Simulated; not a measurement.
**Lattice dynamics of GaBi (model cell, started as NiAs type)**

Aim: the vibrations of GaBi (model cell, started as NiAs type), their spectra, and whether the structure is stable.

Program: an electronic-structure code. Level of theory: DFT PBEsol, scalar-relativistic, plane waves, PAW; PAW set soft_1. Results are calculated unless marked as measured.

The structure was built from a prototype and need not be the compound's stable phase.

**1. Set-up**

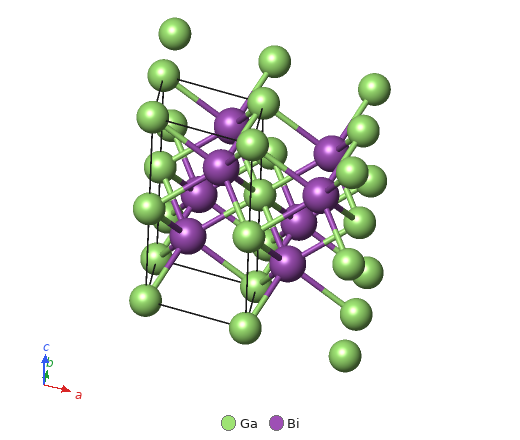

The starting structure, seen slightly off an axis (gallium green, bismuth purple). 2×2×1 cells are drawn. Bonds to atoms that aren't drawn are left out. Some periodic images of atoms are drawn too.

**2. Rough relaxation**

A rough relaxation comes first, because large forces or stress need no tight tolerances yet.

The input, input.yaml:

```yaml
crystal:
  lattice:
    - [4.00562, 0.0, 0.0]
    - [-2.00281, 3.46897, 0.0]
    - [0.0, 0.0, 6.40899]
  atoms:
    - { symbol: Ga, position: [0.0, 0.0, 0.0] }
    - { symbol: Ga, position: [0.0, 0.0, 0.5] }
    - { symbol: Bi, position: [0.333333, 0.666667, 0.25] }
    - { symbol: Bi, position: [0.666667, 0.333333, 0.75] }
kpoints:
  mp_grid: { grid: [6, 6, 4] }
hamiltonian:
  xc: pbesol
  pseudopotentials: { kind: paw, paw: { folder: soft_1 }, xc_functional: pbe }
scf:
  occupations: { method: gaussian, width: 0.1 }
output:
  forces: true
  stress: true
  eigenvalues: true
relax:
  adjacent_minimum: "off"
  f_tol: 0.05
  max_steps: 80
  cell: { stress_tol: 0.5 }
```

The run is started by

```console
dft run input.yaml --threads 4 --pin off --max-ram 10240MiB --backend cpu --events-out ev --progress --plain --runs-dir out
```

Numbers of over 12 decimals in the logs are rounded to 6 here.

The program printed:

```text
[...]
F+E_penalty+E_count = -31974.95357419 eV   max|allowed force component| = 6.708e-17 eV/Å   (the final SCF, on the basis selected at the relaxed cell)
  cell:  # Å, volume = 103.2685 Å³
    - [4.216269, 0, 0]
    - [-2.108135, 3.651396, 0]
    - [0, 0, 6.707809]
  atoms:
    - { symbol: Ga, position: [0, 0, 0] }
    - { symbol: Ga, position: [0, 0, 0.5] }
    - { symbol: Bi, position: [0.333333, 0.666667, 0.25] }
    - { symbol: Bi, position: [0.666667, 0.333333, 0.75] }
[key lines of the parts left out:]
SCF converged after 6 iterations
Free energy (F): -31974.953574 eV
Fermi energy:    10.337817 eV
P = ⅓ Tr σ = 0.1452 GPa (1.452 kbar)
```

The job ended after 7.7 s (4 threads of Arm Neoverse N1, shared host; peak memory 0.44 GiB).

Step by step:

| step | energy less that of the first step (eV) | largest force component (eV/Å) | pressure (GPa) | volume (Å³) |
| --- | --- | --- | --- | --- |
| 1 | 0.0000 | 0.0000 | 11.89 | 89.06 |
| 2 | -0.4601 | 0.0000 | 0.64 | 102.33 |
| 3 | -0.4641 | 0.0000 | 0.15 | 103.27 |
| 4* | -0.4658 | 0.0000 | 0.15 | 103.27 |

Relaxation steps marked * repeat the geometry before them on a plane-wave basis chosen anew for their cell, so energy and pressure can jump there.

Forces are held to the 24 operations that the run works with; a distortion that breaks them can't arise in this run.

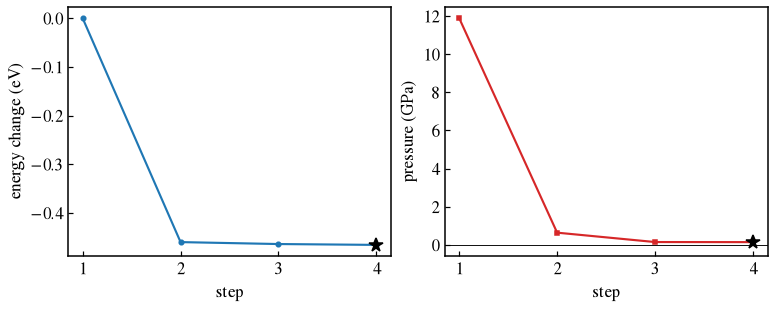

Energy and pressure along the relaxation. Stars mark steps on a basis chosen anew.

| conventional cell, symmetrised | before | after | change |
| --- | --- | --- | --- |
| a (Å) | 4.006 | 4.216 | +5.3 % |
| b (Å) | 4.006 | 4.216 | +5.3 % |
| c (Å) | 6.409 | 6.708 | +4.7 % |
| volume (Å³/atom) | 22.26 | 25.82 | +16.0 % |

The relaxed structure:

```xyz
4
Lattice="4.2163 0.0000 0.0000 -2.1081 3.6514 0.0000 0.0000 0.0000 6.7078" Properties=species:S:1:pos:R:3 pbc="T T T"
Ga    0.0000    0.0000    0.0000
Ga    0.0000    0.0000    3.3539
Bi    0.0000    2.4343    1.6770
Bi    2.1081    1.2171    5.0309
```

This step gave:

* pressure: 0.1452 GPa
* volume per atom: 25.82 Å³
* gap on the k-mesh: 0 eV

In this step the volume went from 22.26 to 25.82 Å³/atom.

**3. Bringing the structure to rest**

Harmonic phonons are second derivatives at a point where the forces vanish, and they are wanted at zero stress, so atoms and cell are relaxed first.

input.yaml, the sections that differ from step 2:

```yaml
crystal:
  lattice:
    - [4.2162690903, 0.0, 0.0]
    - [-2.1081345451, 3.6513961414, 0.0]
    - [0.0, 0.0, 6.7078088507]
  atoms:
    - { symbol: Ga, position: [0.0, 0.0, 0.0] }
    - { symbol: Ga, position: [0.0, 0.0, 0.5] }
    - { symbol: Bi, position: [0.3333333333, 0.6666666667, 0.25] }
    - { symbol: Bi, position: [0.6666666667, 0.3333333333, 0.75] }
kpoints:
  mp_grid: { grid: [12, 12, 6] }
relax:
  adjacent_minimum: "off"
  f_tol: 0.005
  max_steps: 80
  cell: { stress_tol: 0.05 }
# hamiltonian, scf, output: as in step 2
```

The program printed:

```text
[...]
Crystal: 4 atoms, lattice volume = 103.269 Å³
Basis set: ecut = 420 eV, 2009 PW (Γ), exchange–correlation on 60×60×90 points (8 copies of the dense FFT grid, shifted against one another)
Bands: 34, of which v1, the nominal top of the filled ones, is band 28 counted from 1 (27 counted from 0)
Symmetry: 24 space group operations
[...]
k-points: 76 of 864
[...]
--- Relaxed structure (5 steps of the walk, 5 accepted, 1 SCFs on fresh bases) ---
[...]
cell:  # Å, volume = 103.5144 Å³
    - [4.182398, -2.8635746152595295e-11, 0]
    - [-2.091199, 3.622063, 0]
    - [0, 0, 6.833126]
  atoms:
    - { symbol: Ga, position: [0, 0, 0] }
    - { symbol: Ga, position: [0, 0, 0.500000] }
    - { symbol: Bi, position: [0.333333, 0.666667, 0.250000] }
    - { symbol: Bi, position: [0.666667, 0.333333, 0.750000] }
[key lines of the parts left out:]
SCF converged after 5 iterations
Free energy (F): -31974.896252 eV
Fermi energy:    10.170848 eV
P = ⅓ Tr σ = 0.0075 GPa (0.075 kbar)
```

It took 39 s on 4 threads; peak memory 0.55 GiB; 2.5 min of CPU time.

Step by step:

| step | energy less that of the first step (eV) | largest force component (eV/Å) | pressure (GPa) | volume (Å³) |
| --- | --- | --- | --- | --- |
| 1 | 0.0000 | 0.0000 | 0.26 | 103.27 |
| 2 | -0.0006 | 0.0000 | -0.16 | 104.02 |
| 3 | -0.0011 | 0.0000 | -0.07 | 103.82 |
| 4 | -0.0017 | 0.0000 | 0.01 | 103.55 |
| 5 | -0.0018 | 0.0000 | 0.01 | 103.51 |
| 6* | -0.0018 | 0.0000 | 0.01 | 103.51 |

Relaxation steps marked * repeat the geometry before them on a plane-wave basis chosen anew for their cell, so energy and pressure can jump there.

The run keeps the 24 symmetry operations that it works with, so distortions that break them were not tested.

| conventional cell, symmetrised | before | after | change |
| --- | --- | --- | --- |
| a (Å) | 4.216 | 4.182 | -0.8 % |
| b (Å) | 4.216 | 4.182 | -0.8 % |
| c (Å) | 6.708 | 6.833 | +1.9 % |
| volume (Å³/atom) | 25.82 | 25.88 | +0.2 % |

The relaxed structure:

```xyz
4
Lattice="4.1824 0.0000 0.0000 -2.0912 3.6221 0.0000 0.0000 0.0000 6.8331" Properties=species:S:1:pos:R:3 pbc="T T T"
Ga    0.0000    0.0000    0.0000
Ga    0.0000    0.0000    3.4166
Bi    0.0000    2.4147    1.7083
Bi    2.0912    1.2074    5.1248
```

Numbers from this step:

```yaml
pressure: 0.007504 GPa
volume_per_atom: 25.88 Å³
```

In this step the volume went from 25.82 to 25.88 Å³/atom.

**4. Tight relaxation**

Phonons need a cell at rest on their own settings, so the relaxation is repeated with tight tolerances on forces and stress, using the mesh and the filling of the phonon run that follows.

input.yaml, the sections that differ from step 3:

```yaml
crystal:
  lattice:
    - [4.1823978968, 0.0, 0.0]
    - [-2.0911989484, 3.6220628274, 0.0]
    - [0.0, 0.0, 6.8331260659]
  atoms:
    - { symbol: Ga, position: [0.0, 0.0, 0.0] }
    - { symbol: Ga, position: [0.0, 0.0, 0.5] }
    - { symbol: Bi, position: [0.3333333333, 0.6666666667, 0.25] }
    - { symbol: Bi, position: [0.6666666667, 0.3333333333, 0.75] }
scf:
  occupations: { method: methfessel_paxton, width: 0.2 }
relax:
  adjacent_minimum: "off"
  f_tol: 0.001
  max_steps: 60
  cell: { stress_tol: 0.01 }
# kpoints, hamiltonian, output: as in step 3
```

The program printed:

```text
[...]
Crystal: 4 atoms, lattice volume = 103.514 Å³
Basis set: ecut = 420 eV, 1985 PW (Γ), exchange–correlation on 60×60×96 points (8 copies of the dense FFT grid, shifted against one another)
Bands: 34, of which v1, the nominal top of the filled ones, is band 28 counted from 1 (27 counted from 0)
Symmetry: 24 space group operations
[...]
k-points: 76 of 864
[...]
--- Relaxed structure (4 steps of the walk, 4 accepted, 1 SCFs on fresh bases) ---
[...]
cell:  # Å, volume = 103.5122 Å³
    - [4.184652, 0, 0]
    - [-2.092326, 3.624015, 0]
    - [0, 0, 6.825620]
  atoms:
    - { symbol: Ga, position: [0, 0, 0.0] }
    - { symbol: Ga, position: [0, 0, 0.5] }
    - { symbol: Bi, position: [0.333333, 0.666667, 0.25] }
    - { symbol: Bi, position: [0.666667, 0.333333, 0.75] }
[key lines of the parts left out:]
SCF converged after 6 iterations
Free energy (F): -31974.890748 eV
Fermi energy:    10.167223 eV
P = ⅓ Tr σ = 0.0025 GPa (0.025 kbar)
```

Wall time 35 s (4 threads); peak memory 0.55 GiB.

Relaxation path:

| step | energy less that of the first step (eV) | largest force component (eV/Å) | pressure (GPa) | volume (Å³) |
| --- | --- | --- | --- | --- |
| 1 | 0.0000 | 0.0000 | -0.01 | 103.51 |
| 2 | 0.0000 | 0.0000 | 0.00 | 103.50 |
| 3 | 0.0000 | 0.0000 | 0.01 | 103.50 |
| 4 | 0.0000 | 0.0000 | 0.00 | 103.51 |
| 5* | 0.0000 | 0.0000 | 0.00 | 103.51 |

Relaxation steps marked * repeat the geometry before them on a plane-wave basis chosen anew for their cell, so energy and pressure can jump there.

The run keeps the 24 symmetry operations that it works with, so distortions that break them were not tested.

| conventional cell, symmetrised | before | after | change |
| --- | --- | --- | --- |
| a (Å) | 4.182 | 4.185 | +0.1 % |
| b (Å) | 4.182 | 4.185 | +0.1 % |
| c (Å) | 6.833 | 6.826 | -0.1 % |
| volume (Å³/atom) | 25.88 | 25.88 | -0.0 % |

This step gave:

```yaml
pressure: 0.002463 GPa
```

The forces vanish by symmetry and the pressure is 0.002 GPa, within the tolerances set. The cell now holds 25.88 Å³/atom.

**5. Linear response at the zone centre**

The zone centre comes first: it holds the modes that light can see, as far as symmetry allows. No field response is asked, since the mesh shows no gap.

input.yaml, the sections that differ from step 4:

```yaml
crystal:
  lattice:
    - [4.1846519408, 0.0, 0.0]
    - [-2.0923259704, 3.6240148867, 0.0]
    - [0.0, 0.0, 6.8256204169]
  atoms:
    - { symbol: Ga, position: [0.0, 0.0, 0.0] }
    - { symbol: Ga, position: [0.0, 0.0, 0.5] }
    - { symbol: Bi, position: [0.3333333333, 0.6666666667, 0.25] }
    - { symbol: Bi, position: [0.6666666667, 0.3333333333, 0.75] }
output:
  eigenvalues: true
phonons:
  method: dfpt
# kpoints, hamiltonian, scf: as in step 4
# relax: removed
```

The program printed:

```text
[...]
Crystal: 4 atoms, lattice volume = 103.512 Å³
Basis set: ecut = 420 eV, 1985 PW (Γ), exchange–correlation on 60×60×96 points (8 copies of the dense FFT grid, shifted against one another)
Bands: 34, of which v1, the nominal top of the filled ones, is band 28 counted from 1 (27 counted from 0)
Symmetry: 24 space group operations
k-points: 242 of 864 (irreducible under 2 space group operations, time reversal used)
[...]
SCF iter   1: F=—  HF=-31975.090687 eV  |F-HF|=—  |Δ(HF+E_count)|=         —  Δρ=2.21e-2  dr2=6.03e-1  ethr=3.10e-3  ⟨swp⟩=6.4  Hψ=32902  notcnv=0
[...]
SCF iter  12: F=-31974.890748 eV  HF=-31974.890748 eV  |F-HF|=7.28e-12  |Δ(HF+E_count)|=  1.09e-11  S|Δr|=    0.00e0  Δρ=2.45e-8  dr2=8.91e-13  ethr=1.00e-12  ⟨swp⟩=9.0  Hψ=38989  notcnv=0
SCF 1 converged in 12 iterations: F = -31974.890748 eV  dr2 = 8.91e-13
[...]
DFPT response loops at Γ: preconditioner auto → Kerker (q_TF=auto, 2.463 Å⁻¹) (partly filled bands, converged f_vac=0.000); β = 1.00, the filter's whole step (`scf.mixing.beta` (0.50) is not read by the response loops under this deck's `scf.mixing.preconditioner`; to damp them name `kerker` or `kerker_dos`, under which they read `scf.mixing.beta`, and type it under 1.00, their step now; both keys bind the ground state too); Broyden in place of MSR1
SCF converged after 12 iterations
[...]
Free energy (F): -31974.890748 eV
[...]
Internal energy: -31974.887122 eV  (E = F + TS)
E sigma→0 (E₀):  -31974.889841 eV
Entropy (-TS):   -0.003626 eV (-0.907 meV/atom)
Fermi energy:    10.167223 eV
[...]
--- Band table (eV; the first three rows and the last of 242) ---
  k-point 0: bands = [... 24 lower, 10.0634, 10.0634, 10.6084, 10.7076, 10.7076, 11.6360, 13.4816, 13.4816, ... 2 higher]
  k-point 1: bands = [... 24 lower, 10.1092, 10.1092, 10.6317, 10.6735, 10.6735, 11.5334, 13.4636, 13.4636, ... 2 higher]
  k-point 2: bands = [... 24 lower, 10.2350, 10.2350, 10.5683, 10.5683, 10.7549, 11.2801, 13.4931, 13.4931, ... 2 higher]
  k-point 241: bands = [... 24 lower, 6.5640, 6.5640, 9.1462, 9.1462, 11.3095, 11.3095, 12.6740, 12.6740, ... 2 higher]
--- Phonons (Γ-DFPT): 4 representative perturbations + reference, on 242 of 864 k-points (Σ response iterations 13) ---
  k mesh reduced under 2 symmetry operations, with k and −k counted as one. Each operation leaves every solved perturbation unchanged. A smaller set is not used because it would not reduce the number of displacements times k-points to solve
  ASR residual: 5.290e-5 → 0.000e0 eV/Å²; symmetrization residual: 5.019e-5 eV/Å²
  ASR residual per site (eV/Å²): 5.29e-5 5.29e-5 2.10e-6 2.10e-6
  Γ frequencies (cm⁻¹): 0.00 0.00 0.00 56.15 56.15 70.60 88.32 97.35 97.35 116.40 116.40 132.76
  non-analytic LO–TO correction: not included (Born effective charges unavailable; polar crystals: no LO–TO splitting at Γ)
```

Elapsed: 3.4 min, on 4 threads; peak memory 2.8 GiB; 13 min of CPU time.

Reading the cycles: dr2 is the Hartree energy of the density residual (eV), the measure of convergence; HF is the Harris–Foulkes estimate of the energy, which meets the free energy F at convergence.

Numbers from this step:

* sum-rule residual before enforcement: 5.29e-5 eV/Å²
* point group: 6/mmm
* highest optical mode at the zone centre (no LO-TO term): 132.8 cm⁻¹
* lowest optical zone-centre mode: 56.15 cm⁻¹

Patterns of degenerate modes are one choice out of their space. The modes at Γ (shares of kinetic energy by element, %):

| mode | frequency (cm⁻¹) | symmetry | Ga % | Bi % |
| --- | --- | --- | --- | --- |
| 1 | 0.0 | acoustic | 25 | 75 |
| 2 | 0.0 | acoustic | 25 | 75 |
| 3 | 0.0 | acoustic | 25 | 75 |
| 4 | 56.1 | E2g | 0 | 100 |
| 5 | 56.1 | E2g | 0 | 100 |
| 6 | 70.6 | B1g | 0 | 100 |
| 7 | 88.3 | A2u | 75 | 25 |
| 8 | 97.3 | E2u | 100 | 0 |
| 9 | 97.3 | E2u | 100 | 0 |
| 10 | 116.4 | E1u | 75 | 25 |
| 11 | 116.4 | E1u | 75 | 25 |
| 12 | 132.8 | B2u | 100 | 0 |

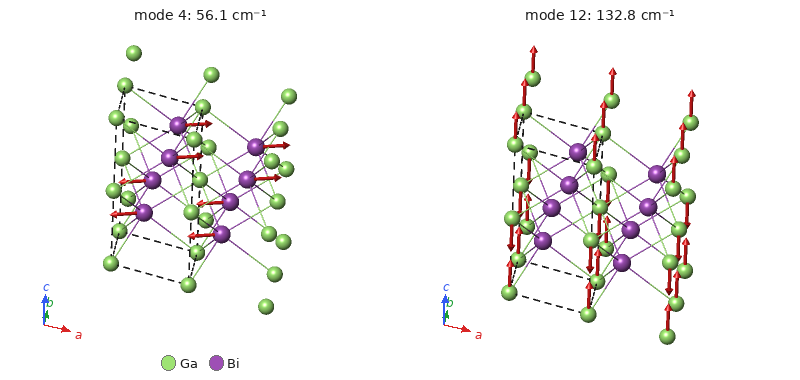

Displacement patterns of modes 4 and 12 at Γ; arrows are exaggerated. Bonds to atoms that aren't drawn are left out. 2×2×1 cells are drawn. Some periodic images of atoms are drawn too.

Before it was imposed, the acoustic sum rule was missed by 5.3e-5 eV/Å². Small misses are needed for a sound result but don't prove that mesh and cutoff are converged. The lowest optical mode is real, 56.1 cm⁻¹.

[end of part 1 of 2]

[Logs are printed without paths, hosts, clocks, repeated set-up lines and the standing remarks that a program may print on its own settings, such as how far it seeks lower states.]

[Hosts, paths, dates, database ids (printed as entryN), source tags and the programs' standing remarks are cut or masked in the printed files.]
